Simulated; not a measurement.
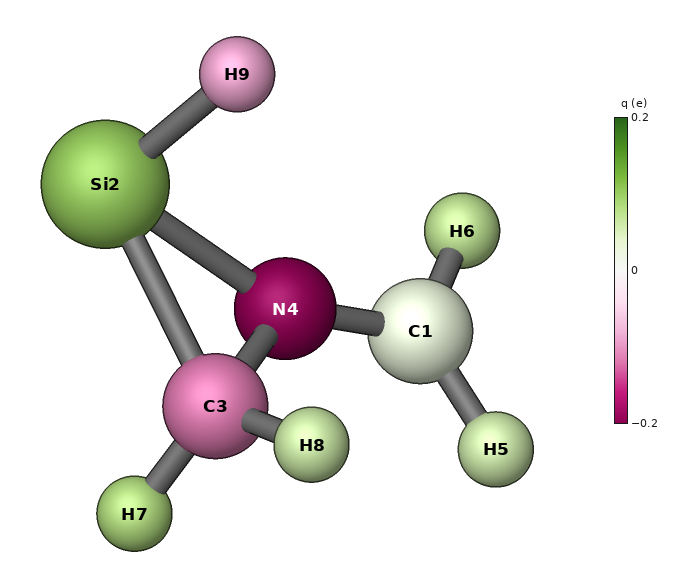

Atoms are coloured by their Mulliken charges. The geometry was computed by an optimisation with PBE-D4/def2-SVP. No frequency run is at hand to confirm it as a minimum. Level of theory: RKS PBE-D4/def2-SVP.

Give the Mulliken charges atom by atom.

| atom | value (e) |
| --- | --- |
| C1 | 0.03 |
| Si2 | 0.10 |
| C3 | −0.12 |
| N4 | −0.20 |
| H5 | 0.06 |
| H6 | 0.07 |
| H7 | 0.08 |
| H8 | 0.06 |
| H9 | −0.09 |

Mulliken values depend strongly on the basis set and can even reverse the polarity of a bond.

The run behind this (9 atoms in its input) needed 25 s of wall time on 2 threads of Arm Neoverse V2. The host was shared, and the program was a development build.
